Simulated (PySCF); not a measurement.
# cyclopropenone (C3H2O): NMR shifts, electronic excitations and K edges in gas and solvents, part 2 of 2

PySCF 2.14.0. Atoms count from 0.

### 6 Ultraviolet spectrum: B3LYP/def2-SVPD in benzene

Job settings and geometry (Å):

```
{"job": {"kind": "uv", "xc": "B3LYP", "basis": "def2-SVPD", "solvent": "benzene", "nstates": 6, "ntriplets": 0}, "charge": 0, "multiplicity": 1}
O      2.004725    -0.275207     0.048003
C      0.819133    -0.114396     0.006672
C     -0.522992    -0.611005    -0.050115
C     -0.343210     0.722166    -0.023474
H     -1.276413    -1.401392    -0.089757
H     -0.860479     1.684595    -0.027473
```

With the program's defaults for keys left out, this is: TDDFT B3LYP/def2-SVPD, vertical, IEF-PCM benzene (non-equilibrium linear response), core orbitals frozen in the response.

The log of the run:

```text
coarse grid: 5584 points
cycle   1  E = -190.3671522396  dE =  7.927e-01  |g| = 7.413e-01  |ddm| = 3.751e+00
cycle   2  E = -189.8902226986  dE =  4.769e-01  |g| = 1.698e+00  |ddm| = 2.172e+00
cycle   3  E = -190.4772133311  dE = -5.870e-01  |g| = 9.991e-02  |ddm| = 1.613e+00
cycle   4  E = -190.4793525087  dE = -2.139e-03  |g| = 4.478e-02  |ddm| = 1.901e-01
cycle   5  E = -190.4798733932  dE = -5.209e-04  |g| = 6.002e-03  |ddm| = 6.618e-02
cycle   6  E = -190.4798798204  dE = -6.427e-06  |g| = 2.886e-03  |ddm| = 1.143e-02
final grid: 55576 points
cycle   7  E = -190.5217522336  dE = -6.176e-06  |g| = 6.522e-03  |ddm| = 4.745e-02
cycle   8  E = -190.5217272784  dE =  2.496e-05  |g| = 1.267e-02  |ddm| = 1.822e-02
cycle   9  E = -190.5217615369  dE = -3.426e-05  |g| = 1.376e-03  |ddm| = 1.132e-02
cycle  10  E = -190.5217619119  dE = -3.750e-07  |g| = 8.302e-05  |ddm| = 1.466e-03
cycle  11  E = -190.5217619133  dE = -1.473e-09  |g| = 4.407e-05  |ddm| = 1.528e-04
cycle  12  E = -190.5217619138  dE = -4.815e-10  |g| = 1.056e-05  |ddm| = 6.479e-05
converged SCF energy = -190.5217619138

Static polarisability (au): isotropic 39.302, principal 25.395 41.097 51.414

Singlet excitations
state   eV       nm        f      main configurations
  1   4.2654    290.7   0.00029   H->L 0.99
  2   5.6264    220.4   0.00000   H->L+1 0.99
  3   6.5320    189.8   0.01711   H-1->L 0.73, H->L+2 0.23
  4   6.7315    184.2   0.04951   H->L+2 0.64, H-1->L 0.20, H->L+3 0.15
  5   7.0810    175.1   0.04541   H->L+3 0.85, H->L+2 0.12
  6   7.3638    168.4   0.00403   H->L+4 0.98
```

It took 17 s on 1 thread, shared host.

Key values: HOMO -6.94 eV, LUMO -1.35 eV; lowest singlet 4.27 eV.

### 7 Excited states and response: B3LYP/def2-SVPD in methanol

Job settings and geometry (Å):

```
{"job": {"kind": "uv", "xc": "B3LYP", "basis": "def2-SVPD", "solvent": "methanol", "nstates": 6, "ntriplets": 0}, "charge": 0, "multiplicity": 1}
O      2.004725    -0.275207     0.048003
C      0.819133    -0.114396     0.006672
C     -0.522992    -0.611005    -0.050115
C     -0.343210     0.722166    -0.023474
H     -1.276413    -1.401392    -0.089757
H     -0.860479     1.684595    -0.027473
```

Method: TDDFT B3LYP/def2-SVPD, vertical, IEF-PCM methanol (non-equilibrium linear response), core orbitals frozen in the response.

The log of the run:

```text
coarse grid: 5584 points
cycle   1  E = -190.3823508729  dE =  7.776e-01  |g| = 7.258e-01  |ddm| = 3.753e+00
cycle   2  E = -190.0001040687  dE =  3.822e-01  |g| = 1.560e+00  |ddm| = 1.886e+00
cycle   3  E = -190.4842038468  dE = -4.841e-01  |g| = 9.430e-02  |ddm| = 1.341e+00
cycle   4  E = -190.4861366506  dE = -1.933e-03  |g| = 3.938e-02  |ddm| = 1.782e-01
cycle   5  E = -190.4865281311  dE = -3.915e-04  |g| = 7.546e-03  |ddm| = 6.238e-02
cycle   6  E = -190.4865408759  dE = -1.274e-05  |g| = 2.256e-03  |ddm| = 1.203e-02
cycle   7  E = -190.4865420895  dE = -1.214e-06  |g| = 2.591e-04  |ddm| = 2.647e-03
final grid: 55576 points
cycle   8  E = -190.5283958769  dE = -1.104e-05  |g| = 3.747e-03  |ddm| = 4.627e-02
cycle   9  E = -190.5283888040  dE =  7.073e-06  |g| = 7.077e-03  |ddm| = 1.010e-02
cycle  10  E = -190.5283989229  dE = -1.012e-05  |g| = 6.870e-04  |ddm| = 5.870e-03
cycle  11  E = -190.5283990275  dE = -1.046e-07  |g| = 4.127e-05  |ddm| = 8.400e-04
cycle  12  E = -190.5283990274  dE =  1.092e-10  |g| = 4.768e-05  |ddm| = 1.095e-04
cycle  13  E = -190.5283990280  dE = -5.803e-10  |g| = 3.717e-06  |ddm| = 5.786e-05
converged SCF energy = -190.5283990280

Static polarisability (au): isotropic 44.733, principal 28.780 46.695 58.722

Singlet excitations
state   eV       nm        f      main configurations
  1   4.5197    274.3   0.00025   H->L 0.99
  2   5.7084    217.2   0.00000   H->L+1 0.99
  3   6.7291    184.3   0.00095   H->L+2 0.76, H-1->L 0.23
  4   6.8731    180.4   0.05249   H-1->L 0.69, H->L+2 0.20
  5   7.4139    167.2   0.04953   H->L+3 0.92
  6   7.6542    162.0   0.00035   H->L+4 0.97
```

Run time: 16 s. Hardware: 1 thread, shared host.

This run: HOMO -7.02 eV, LUMO -1.16 eV; lowest singlet 4.52 eV.

### 8 Core excitations: BHandHLYP/aug-pcX-1+pcseg-1

Job settings and geometry (Å):

```
{"job": {"kind": "xas", "xc": "BHandHLYP", "basis": {"default": "aug-pcX-1", "H": "pcseg-1"}}, "charge": 0, "multiplicity": 1}
O      2.004725    -0.275207     0.048003
C      0.819133    -0.114396     0.006672
C     -0.522992    -0.611005    -0.050115
C     -0.343210     0.722166    -0.023474
H     -1.276413    -1.401392    -0.089757
H     -0.860479     1.684595    -0.027473
```

Method: core-valence-separated TDA BHandHLYP/aug-pcX-1 H:pcseg-1, K edges, non-relativistic, gas phase.

The log of the run:

```text
coarse grid: 5584 points
cycle   1  E = -190.3663331885  dE =  9.426e-01  |g| = 7.370e-01  |ddm| = 3.049e+00
cycle   2  E = -190.1966263146  dE =  1.697e-01  |g| = 1.234e+00  |ddm| = 1.589e+00
cycle   3  E = -190.4804701719  dE = -2.838e-01  |g| = 4.381e-02  |ddm| = 1.077e+00
cycle   4  E = -190.4809771080  dE = -5.069e-04  |g| = 1.858e-02  |ddm| = 7.444e-02
cycle   5  E = -190.4810647944  dE = -8.769e-05  |g| = 3.867e-03  |ddm| = 3.099e-02
cycle   6  E = -190.4810707208  dE = -5.926e-06  |g| = 1.094e-03  |ddm| = 8.823e-03
final grid: 55576 points
cycle   7  E = -190.5117136272  dE = -4.864e-05  |g| = 2.687e-03  |ddm| = 1.853e-02
cycle   8  E = -190.5117129706  dE =  6.567e-07  |g| = 3.145e-03  |ddm| = 4.633e-03
cycle   9  E = -190.5117148170  dE = -1.846e-06  |g| = 5.365e-04  |ddm| = 2.875e-03
cycle  10  E = -190.5117148645  dE = -4.755e-08  |g| = 1.578e-04  |ddm| = 5.060e-04
cycle  11  E = -190.5117148701  dE = -5.579e-09  |g| = 2.572e-05  |ddm| = 1.857e-04
cycle  12  E = -190.5117148704  dE = -2.965e-10  |g| = 1.728e-05  |ddm| = 8.709e-05
converged SCF energy = -190.5117148704

C K edge
   eV          f      from atoms
  282.631   0.00006   C3 C2
  282.641   0.13602   C2 C3
  285.391   0.08985   C1
  286.968   0.00000   C1
  286.977   0.02076   C2 C3
  286.999   0.00555   C3 C2
  287.535   0.00000   C2 C3
  287.556   0.00236   C3 C2
  288.040   0.00758   C2
  288.041   0.00804   C3
  288.230   0.00226   C2 C3
  288.248   0.00037   C3 C2
  288.782   0.00000   C2 C3
  288.804   0.01766   C3 C2
  289.120   0.01669   C2 C3
  289.146   0.00238   C3 C2

O K edge
   eV          f      from atoms
  530.222   0.04389   O0
  532.165   0.00000   O0
  533.261   0.00107   O0
  533.897   0.00082   O0
  533.910   0.00351   O0
  534.532   0.00076   O0
  534.854   0.00887   O0
  535.145   0.00023   O0
```

It took 19 s on 1 thread, shared host.

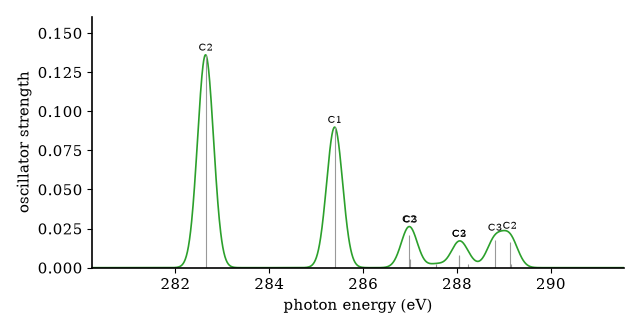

The C K edge. Lines are broadened to a width of 0.40 eV (Gaussian).

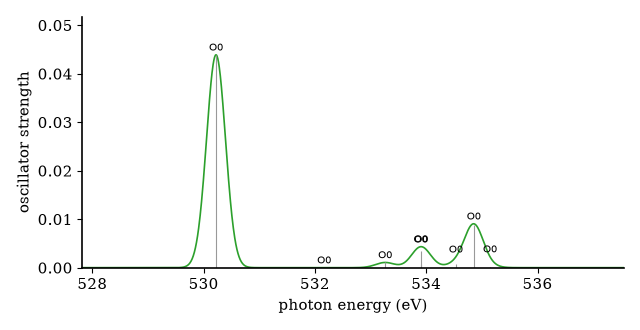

The O K edge. Lines are broadened to a width of 0.40 eV (Gaussian).

### 9 Run by run: NMR shifts

Shifts (ppm), means over like atoms, with basis size and wall time:

| run | C2 | C1 | H4 | O0 | functions | time |
| --- | --- | --- | --- | --- | --- | --- |
| PBE0/pcSseg-1 in benzene | 169.2 | 151.7 | 9.21 | 312.7 | 78 | 16 s |
| PBE0/pcSseg-1 in methanol | 169.0 | 155.5 | 9.25 | 297.4 | 78 | 11 s |

The continuum's effect on the ground state:

| solvent | ε | polarisation energy (Eh) | μ (D) |
| --- | --- | --- | --- |
| benzene | 2.27 | -0.0059 | 4.68 |
| methanol | 32.61 | -0.0142 | 5.31 |

### 10 Comparing the runs: electronic excitations

Excitations and ground-state properties, with basis size and wall time:

| run | lowest singlet (eV) | brightest (eV) | f | gap (eV) | α (Å³) | μ (D) | functions | time |
| --- | --- | --- | --- | --- | --- | --- | --- | --- |
| B3LYP/def2-SVPD | 4.05 | 6.56 | 0.056 | 5.34 | 5.21 | 4.33 | 99 | 21 s |
| B3LYP/def2-SVPD in benzene | 4.27 | 6.73 | 0.050 | 5.58 | 5.82 | 4.95 | 99 | 17 s |
| B3LYP/def2-SVPD in methanol | 4.52 | 6.87 | 0.052 | 5.86 | 6.63 | 5.68 | 99 | 16 s |

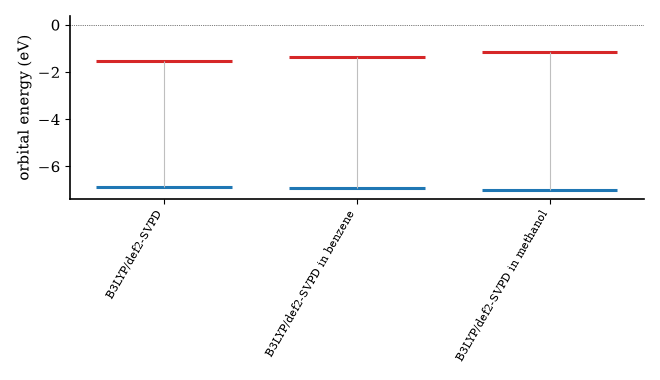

HOMO (blue) and LUMO (red) run by run.

The continuum's effect on the ground state:

| solvent | ε | polarisation energy (Eh) | μ (D) |
| --- | --- | --- | --- |
| benzene | 2.27 | -0.0064 | 4.95 |
| methanol | 32.61 | -0.0156 | 5.68 |

### 11 What came out

This closing draws on all 2 parts.

| quantity | value |
| --- | --- |
| point group | C2v |
| rotational constants (main isotopes) | 32.09, 7.84, 6.30 GHz |
| ¹³C shifts against TMS (PBE0/pcSseg-1, benzene, means over atoms taken as alike) | 169.2, 151.7 ppm |
| ¹H shifts against TMS (PBE0/pcSseg-1, benzene, means over atoms taken as alike) | 9.21 ppm |
| ¹⁷O shifts against H2O (PBE0/pcSseg-1, benzene) | 312.7 ppm |
| lowest singlet (B3LYP/def2-SVPD) | 4.05 eV (306 nm), f = 0.000 |
| brightest single state of those computed | state 4, 6.56 eV, f = 0.056 |
| C K edge | first line 282.63 eV, strongest 282.64 eV (f = 0.136) |
| O K edge | first line 530.22 eV, strongest 530.22 eV (f = 0.044) |
| range of the shift of O0 | 297.4 to 312.7 ppm |
| range of the lowest singlet | 4.05 to 4.52 eV |

What this shows: Relaxing lowered the energy by 0.028 eV in 3 steps; the close pair that moved most is C3–H5, from 1.067 to 1.093 Å. The lowest computed singlet (4.05 eV, vertical) stands against 4.13 eV for the lowest singlet in the measured list; the two are paired by order alone, not by symmetry. The first singlet state (HOMO→LUMO 0.99) lies at 4.05 eV and is dark; of the 6 states computed, the strongest absorption comes from state 4 at 6.56 eV. The dipole moment, 4.33 D, compares with 4.39 D measured. At the C edge the strongest single line lifts a 1s electron of C2 and C3 into LUMO (weight 0.84), 0.0 eV above the first line. At the O edge the strongest single line lifts a 1s electron of O0 into several orbitals, led by LUMO+6 (weight 0.41), and it is the first line. Absolute edge energies from this method are off by several eV; spacings are better. In ppm, O0 moves most: its shift spreads over 15.4 ppm, from 297.4 (PBE0/pcSseg-1 in methanol) to 312.7 (PBE0/pcSseg-1 in benzene). The continuum holds electrostatics alone: no hydrogen bonds to the solvent, and the gas-phase geometry is kept.
